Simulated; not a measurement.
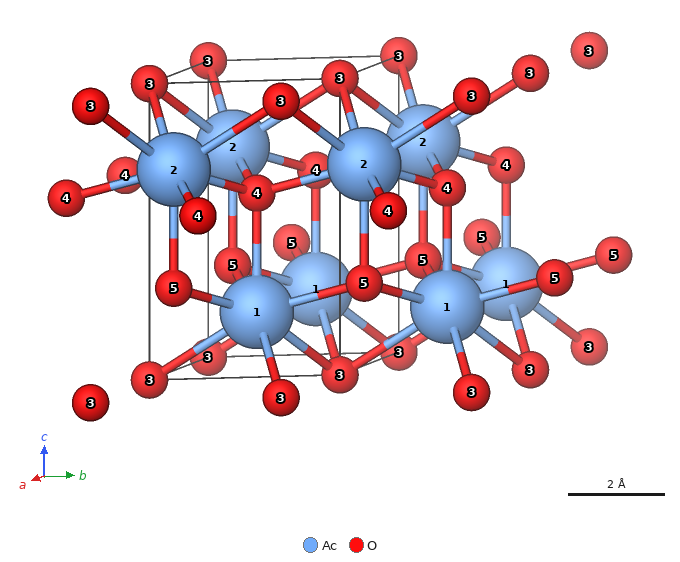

Fig. 1: The input geometry (ball-and-stick view of the cell of the calculation, repeated 2 × 2 × 1, seen slightly off an axis; bonded neighbours outside the cell are drawn too; atoms are numbered from 1 in the order of the input). Near neighbours in the crystal (not all of them lie inside the picture): Ac has 7 O at 2.45 to 2.80 Å; O has 6 Ac at 2.80 Å; O has 4 Ac at 2.45 to 2.49 Å.

## Run report: Ac$_{2}$O$_{3}$, dielectric-response calculation

The run: dielectric-response calculation of Ac$_{2}$O$_{3}$ (5 atoms in the cell). Method and program: DFT PBEsol, scalar-relativistic, plane waves, PAW, no spin polarisation.

It belongs to a series of runs on one base structure; here: independent-particle optical spectrum. Figures and captions count atoms from 1; the log counts them from 0 in places.

The input
```yaml
crystal:
  lattice:
    - [4.0648444295, -1.0e-10, 0.0]
    - [-2.0324222147, 3.5202585385, 0.0]
    - [0.0, 0.0, 6.2229688353]
  atoms:
    - { symbol: Ac, position: [0.3333333333, 0.6666666667, 0.2442520013] }
    - { symbol: Ac, position: [0.6666666667, 0.3333333333, 0.7557479987] }
    - { symbol: O, position: [0.0, 0.0, 0.0] }
    - { symbol: O, position: [0.3333333333, 0.6666666667, 0.6446794141] }
    - { symbol: O, position: [0.6666666667, 0.3333333333, 0.3553205859] }
basis:
  ecutwfc: 600
  ecutrho_ratio: 5
kpoints:
  mp_grid: { grid: [6, 6, 4] }
hamiltonian:
  xc: pbesol
scf:
  occupations: { method: gaussian, width: 0.05 }
  n_extra_bands: 37
output:
  forces: true
  stress: true
  eigenvalues: true
  optics: { de: 0.05 }
  efg: {}
```

Launched with:
```bash
dft run input.yaml --threads 4 --pin off --max-ram 8192MiB --backend cpu --events-out ev --progress --plain --runs-dir out
```

What the program printed
```
scf.n_extra_bands = 37 over 30 filled bands (N_el = 60.0): the run solves 67 bands
Ac: output.efg is read without spin–orbit coupling, which moves field gradients at and beside such atoms by some per cent and up to a factor of two; PAW files take it under magnetization.noncollinear and magnetization.spin_orbit
Engine: dft, aarch64-unknown-linux-gnu
Pseudopotentials: kind: paw
Pseudopotential: Ac, paw, valence charge 21, recommended cutoff 590 eV (normal), Ac.paw
Pseudopotential: O, paw, valence charge 6, recommended cutoff 420 eV (normal), O.paw
Functional definition: PBEsol
  exchange = pbesol_x
  correlation = pbesol_c
Crystal: 5 atoms, lattice volume = 89.046 Å³
Basis set: ecut = 600 eV, 2983 PW (Γ), exchange–correlation on 80×80×120 points (8 copies of the dense FFT grid, shifted against one another)
Bands: 67, of which v1, the nominal top of the filled ones, is band 30 counted from 1 (29 counted from 0)
Symmetry: 12 space group operations
Space group: P-3m1 (ITA 164), of the structure as read, at distance tolerance 4.5e-5 Å
k-points: 24 of 144
Non-local potential: Ac, projectors of the file, l = 0: 3, l = 1: 3, l = 2: 3, l = 3: 3
Non-local potential: O, projectors of the file, l = 0: 2, l = 1: 2, l = 2: 1
PAW form: soft (Blöchl's): semilocal exchange-correlation on the pseudo side does not see the compensation charge
PAW frozen core: Ac, regenerated for the run's functional, and the local potential with it (the file was generated under x = pbe(κ = 0.804, μ = 0.2195149727645171), c = pbe(β = 0.06672455060314922))
PAW frozen core: O, regenerated for the run's functional, and the local potential with it (the file was generated under x = pbe(κ = 0.804, μ = 0.2195149727645171), c = pbe(β = 0.06672455060314922))
PAW one-centre angular grid: Ac, 590 points (default); XC on 64 Gauss nodes
PAW one-centre angular grid: O, 110 points (default); XC on 64 Gauss nodes
Initial density: superposition of atomic densities (chi_scale 0.1, normalization cell, long waves kept (reshape's long-wave potential 0.03 eV rms))
Initial wavefunctions: pseudopotential atomic-orbital guess
Functional: x = pbesol(κ = 0.804, μ = 0.12345679012345678), c = pbesol(β = 0.046)
SCF iter   1: F=—  HF=-33410.589826 eV  |F-HF|=—  |Δ(HF+E_count)|=         —  Δρ=9.74e-2  dr2=8.44e0  ethr=3.10e-3  ⟨swp⟩=7.2  Hψ=9091  notcnv=0  defer=338
preconditioner: auto → Resta (q_TF=auto, 2.555 Å⁻¹)  ε∞=2.7  [insulator: Δε(μ)=2.690 eV  Ē_g=18.148 eV  σ=0.050 eV  W_gap=1.00  n_scr=22 (ndim 8)  ℏωp=23.6 eV  f_vac=0.000  D(μ)=0.00/eV (n_scr^D=0)  ε∞_Penn≈2.7]
SCF iter   2: F=—  HF=-33408.824724 eV  |F-HF|=—  |Δ(HF+E_count)|=    1.77e0  Δρ=3.69e-2  dr2=1.39e0  ethr=3.10e-3  ⟨swp⟩=2.8  Hψ=2360  notcnv=0  defer=776
SCF iter   3: F=—  HF=-33408.474330 eV  |F-HF|=—  |Δ(HF+E_count)|=   3.50e-1  Δρ=7.09e-3  dr2=6.85e-2  ethr=2.32e-3  ⟨swp⟩=3.0  Hψ=1316  notcnv=0  defer=776
SCF iter   4: F=—  HF=-33408.470142 eV  |F-HF|=—  |Δ(HF+E_count)|=   4.19e-3  Δρ=2.27e-3  dr2=6.64e-3  ethr=1.14e-4  ⟨swp⟩=2.7  Hψ=1508  notcnv=0  defer=777
SCF iter   5: F=—  HF=-33408.469832 eV  |F-HF|=—  |Δ(HF+E_count)|=   3.10e-4  Δρ=7.33e-4  dr2=7.48e-4  ethr=1.11e-5  ⟨swp⟩=2.0  Hψ=1665  notcnv=0  defer=770
SCF iter   6: F=—  HF=-33408.469991 eV  |F-HF|=—  |Δ(HF+E_count)|=   1.58e-4  Δρ=1.71e-4  dr2=2.24e-5  ethr=1.25e-6  ⟨swp⟩=2.3  Hψ=1287  notcnv=0  defer=770
SCF iter   7: F=—  HF=-33408.470007 eV  |F-HF|=—  |Δ(HF+E_count)|=   1.65e-5  Δρ=3.80e-5  dr2=1.82e-6  ethr=3.74e-8  ⟨swp⟩=2.5  Hψ=1545  notcnv=0  defer=770
SCF iter   8: F=—  HF=-33408.470009 eV  |F-HF|=—  |Δ(HF+E_count)|=   2.07e-6  Δρ=9.20e-6  dr2=6.25e-8  ethr=3.04e-9  ⟨swp⟩=2.0  Hψ=1646  notcnv=0  defer=770
SCF iter   9: F=—  HF=-33408.470009 eV  |F-HF|=—  |Δ(HF+E_count)|=   6.94e-8  Δρ=1.72e-6  dr2=3.33e-9  ethr=1.04e-10  ⟨swp⟩=2.9  Hψ=1537  notcnv=0  defer=770
SCF iter  10: F=—  HF=-33408.470009 eV  |F-HF|=—  |Δ(HF+E_count)|=  1.02e-10  Δρ=3.41e-7  dr2=6.32e-11  ethr=5.54e-12  ⟨swp⟩=2.4  Hψ=1319  notcnv=0  defer=770
SCF iter  11: F=-33408.470009 eV  HF=-33408.470009 eV  |F-HF|=7.28e-12  |Δ(HF+E_count)|=  2.18e-11  Δρ=8.35e-8  dr2=6.70e-12  ethr=1.00e-12  ⟨swp⟩=15.8  Hψ=13360  notcnv=0
SCF 1 converged in 11 iterations: F = -33408.470009 eV  dr2 = 6.70e-12
  greatest PAW one-centre occupation: 0.994 electrons in one spin orbital (limit 2), on the Ac atom at site 1 (counted from 0), in its partial waves of l = 2
```

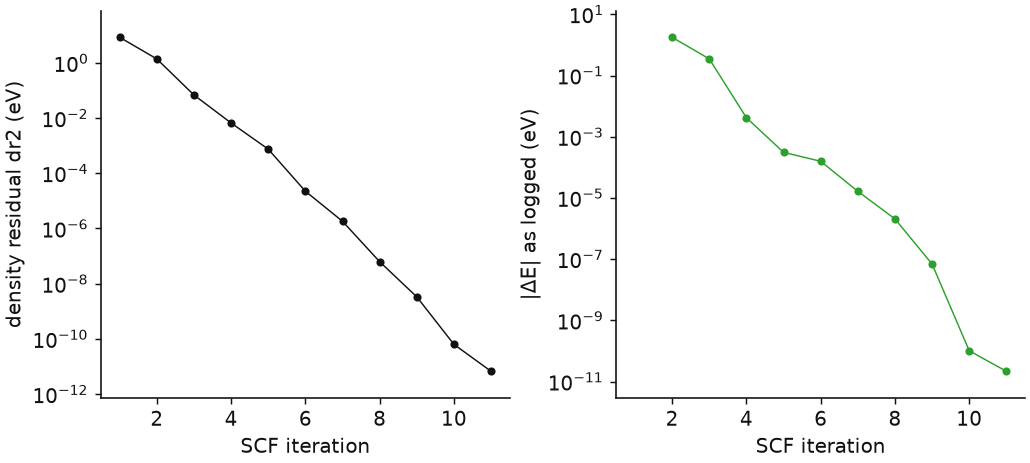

Fig. 2: Convergence of the self-consistent field: density residual dr2 and size of the energy change against the SCF iteration. The residual falls at every step.

```
Optics k sum: 0 of 24 k-points
Optics k sum: 2 of 24 k-points
Optics k sum: 3 of 24 k-points
Optics k sum: 4 of 24 k-points
Optics k sum: 5 of 24 k-points
Optics k sum: 6 of 24 k-points
Optics k sum: 8 of 24 k-points
Optics k sum: 9 of 24 k-points
Optics k sum: 10 of 24 k-points
Optics k sum: 11 of 24 k-points
Optics k sum: 12 of 24 k-points
Optics k sum: 14 of 24 k-points
Optics k sum: 15 of 24 k-points
Optics k sum: 16 of 24 k-points
Optics k sum: 17 of 24 k-points
Optics k sum: 18 of 24 k-points
Optics k sum: 20 of 24 k-points
Optics k sum: 21 of 24 k-points
Optics k sum: 22 of 24 k-points
Optics k sum: 23 of 24 k-points
Optics k sum: 24 of 24 k-points
Optics k sum: 0 of 24 k-points
Optics k sum: 2 of 24 k-points
Optics k sum: 3 of 24 k-points
Optics k sum: 4 of 24 k-points
Optics k sum: 5 of 24 k-points
Optics k sum: 6 of 24 k-points
Optics k sum: 8 of 24 k-points
Optics k sum: 9 of 24 k-points
Optics k sum: 10 of 24 k-points
Optics k sum: 11 of 24 k-points
Optics k sum: 12 of 24 k-points
Optics k sum: 14 of 24 k-points
Optics k sum: 15 of 24 k-points
Optics k sum: 16 of 24 k-points
Optics k sum: 17 of 24 k-points
Optics k sum: 18 of 24 k-points
Optics k sum: 20 of 24 k-points
Optics k sum: 21 of 24 k-points
Optics k sum: 22 of 24 k-points
Optics k sum: 23 of 24 k-points
Optics k sum: 24 of 24 k-points
SCF converged after 11 iterations
Free energy (F): -33408.470009 eV
Harris-Foulkes:  -33408.470009 eV  (|F-HF|=7.28e-12)
Internal energy: -33408.470009 eV  (E = F + TS)
E sigma→0 (E₀):  -33408.470009 eV
Fermi energy:    13.899808 eV
--- Per-component energies (eV) ---
  E_band       = -1074.265085
  E_kinetic    = 1325.461378
  E_local      = -6945.563577  (includes V_loc(G=0)·N_el)
  E_nonlocal   = 1414.853218
  E_hartree    = 2423.349206
  E_xc         = -1451.108469
  E_vxc        = -734.639936  (∫ρ·V_xc dr)
  E_paw        = -23414.545590  (= ΣΔE_a)
  E_vpaw       = -981.076391  (= ΣTr[D̂ρ^β])
  E_aug_tail   = 0.001855  (compensation charges beyond the density's cutoff)
  E_ewald      = -6761.499512
  E_core_change = 0.581482  (= ΣΔE_core)
  E_smearing   = -0.000000  (= −TS)
  E_closure    = -0.000000  (closes the sum)
  Σ components = -33408.470009   (vs F -33408.470009, Δ=0.00e0)
--- Forces (eV/Å), atoms counted from 1 ---
  atom   1  Ac    -0.00000000    -0.00000000     0.00027056
  atom   2  Ac     0.00000000     0.00000000    -0.00027056
  atom   3  O      0.00000000     0.00000000     0.00000000
  atom   4  O     -0.00000000    -0.00000000    -0.00019242
  atom   5  O      0.00000000     0.00000000     0.00019242
  max |Σ_I F_I| component: 5.55e-17 eV/Å
--- Stress (GPa, compression-positive) ---
       -0.017147       0.000000       0.000000
        0.000000      -0.017147      -0.000000
        0.000000      -0.000000       0.009048
  P = ⅓ Tr σ = -0.0084 GPa (-0.084 kbar)
--- PAW observables at the nuclei: V_zz in 10²¹ V/m², potentials from the cell's mean, atoms counted from 1 ---
  atom   1  Ac V_zz =   +25.895125   η = 0.0000   by run symmetry: allowed
            electrostatic potential = -20238.767613 V   contact ρ = none
  atom   2  Ac V_zz =   +25.895125   η = 0.0000   by run symmetry: allowed
            electrostatic potential = -20238.767613 V   contact ρ = none
  atom   3  O  V_zz =    -0.769447   η = 0.0000   by run symmetry: allowed
            electrostatic potential = -630.267536 V   contact ρ = none
  atom   4  O  V_zz =    +1.049662   η = 0.0000   by run symmetry: allowed
            electrostatic potential = -630.178562 V   contact ρ = none
  atom   5  O  V_zz =    +1.049662   η = 0.0000   by run symmetry: allowed
            electrostatic potential = -630.178562 V   contact ρ = none
--- Band table (eV; the first three rows and the last of 24) ---
  k-point 0: bands = ["-58.7069", "-58.7068", "-58.7051", "-58.7051", "-58.7047", "-58.7047", "-58.6830", "-58.6830", "-58.6830", "-58.6830", "-19.9012", "-19.7244", "-4.5170", "-3.5829", "-3.1116", "0.4271", "0.4271", "0.7564", "0.7564", "0.9020", "0.9374", "9.7560", "9.7560", "10.0631", "10.0631", "10.1939", "10.2344", "11.6045", "11.6045", "11.8351", "15.6699", "17.1068", "17.1068", "17.5692", "18.8104", "19.6640", "20.4717", "20.4717", "20.5676", "20.5676", "20.8431", "21.0906", "21.0906", "21.2025", "21.2025", "21.6406", "21.6406", "21.6752", "21.7832", "22.4331", "22.7486", "22.9845", "22.9845", "23.7367", "23.7367", "24.2536", "25.5347", "30.4801", "30.5931", "30.5931", "30.6122", "30.6122", "33.1720", "33.5102", "34.6536", "34.6536", "35.4841"]
  k-point 1: bands = ["-58.7069", "-58.7068", "-58.7051", "-58.7051", "-58.7047", "-58.7047", "-58.6830", "-58.6830", "-58.6830", "-58.6830", "-19.8758", "-19.7509", "-4.4755", "-3.5943", "-3.1522", "0.4700", "0.4700", "0.7112", "0.7112", "0.7320", "1.1592", "9.5837", "9.5837", "9.7862", "10.2005", "10.2005", "10.6348", "11.4449", "11.6771", "11.6771", "16.2696", "17.2755", "17.2755", "17.7661", "18.7509", "19.3229", "19.8503", "19.8503", "20.5564", "20.5564", "21.2887", "21.2887", "21.3483", "21.4531", "21.4531", "21.6718", "21.6718", "21.6902", "21.7679", "22.3117", "22.5224", "22.8593", "22.8593", "23.7383", "23.7383", "23.7492", "26.5868", "29.0865", "29.0865", "29.3293", "31.6898", "32.8230", "32.8230", "34.3399", "34.3399", "34.5499", "35.9905"]
  k-point 2: bands = ["-58.7069", "-58.7069", "-58.7050", "-58.7050", "-58.7048", "-58.7048", "-58.6830", "-58.6830", "-58.6830", "-58.6830", "-19.8148", "-19.8131", "-4.4282", "-3.6192", "-3.1842", "0.5449", "0.5449", "0.6341", "0.6341", "0.6724", "1.2686", "9.4750", "9.4750", "9.6752", "10.2695", "10.2695", "10.7584", "11.0698", "11.7565", "11.7565", "17.0998", "17.4752", "17.4752", "17.8155", "18.4504", "19.3116", "19.4737", "19.4737", "20.3674", "20.3674", "21.5302", "21.5302", "21.6187", "21.6187", "21.6710", "21.6710", "21.7107", "21.7188", "21.7389", "21.9162", "22.5112", "22.7046", "22.7046", "23.4198", "23.7423", "23.7423", "28.0620", "28.5729", "28.5729", "28.6279", "29.7716", "33.5516", "33.5516", "35.3236", "35.9130", "35.9130", "35.9351"]
  k-point 23: bands = ["-58.7068", "-58.7068", "-58.7050", "-58.7049", "-58.7049", "-58.7048", "-58.6829", "-58.6829", "-58.6829", "-58.6828", "-19.7222", "-19.7222", "-4.7858", "-4.7858", "-3.3468", "-0.2919", "0.4239", "0.4239", "0.5960", "1.5360", "1.5360", "9.7081", "9.7081", "10.5220", "10.6586", "10.6586", "11.7790", "11.8652", "11.8652", "11.9165", "16.5034", "17.5178", "18.0662", "18.0662", "19.4949", "19.8083", "20.3789", "20.3789", "20.7013", "20.7013", "21.0058", "21.1156", "21.1156", "21.7034", "21.7034", "21.7408", "21.7773", "21.9405", "21.9405", "22.3493", "22.3493", "23.1977", "23.2922", "23.2922", "25.5851", "25.5851", "26.1932", "26.1932", "27.1402", "28.5156", "30.9655", "31.2829", "31.2829", "33.0322", "33.0322", "33.4195", "33.4195"]
```

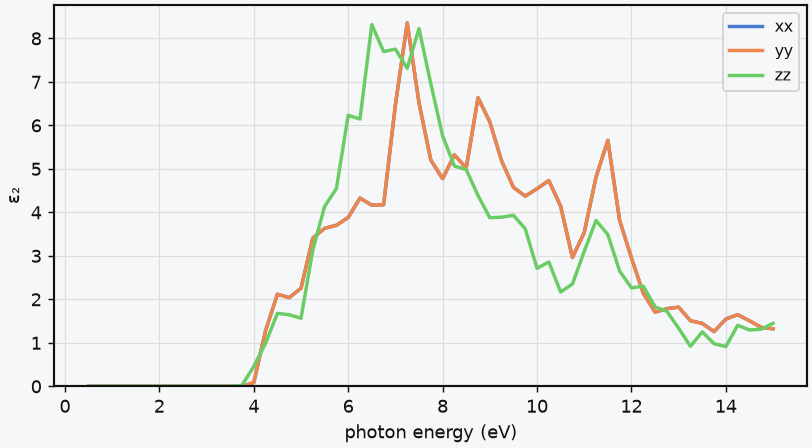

Fig. 3: Imaginary part of the dielectric function from interband transitions of independent particles. Its largest value, about 8 on average over the axes, is at 7.2 eV.

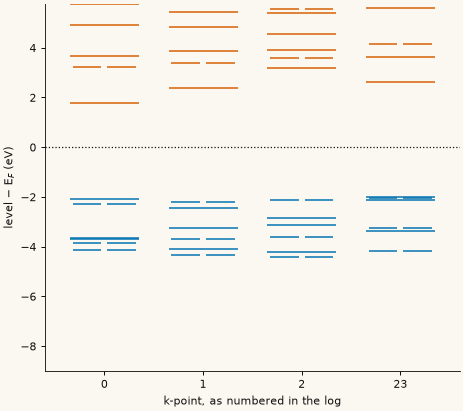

Fig. 4: Kohn–Sham levels near the Fermi level (dotted) at the few k-points that the log prints; levels within 0.02 eV of each other stand side by side. Among these points the highest filled and lowest empty levels are 3.75 eV apart; the gap on the full mesh, 3.54 eV, has an edge at a point that isn't printed.

Summary

- outcome: converged
- space group (tolerance 0.01 Å): P-3m1 (164)
- electrons treated: 60
- free energy: −33408.4700 eV
- Fermi energy: 13.900 eV
- gap on the k-point mesh: 3.54 eV
- pressure: −0.01 GPa
- largest force (length of the vector): under 0.001 eV/Å
- hardware: 4 threads of Arm Neoverse V2, 24 GiB of memory available, shared host
- wall time: 99 s (CPU time 5.7 min)
- peak memory: 1.3 GiB

Remarks

The program warns: the field gradients leave out spin–orbit coupling. Spin–orbit coupling is left out, which matters for Ac.
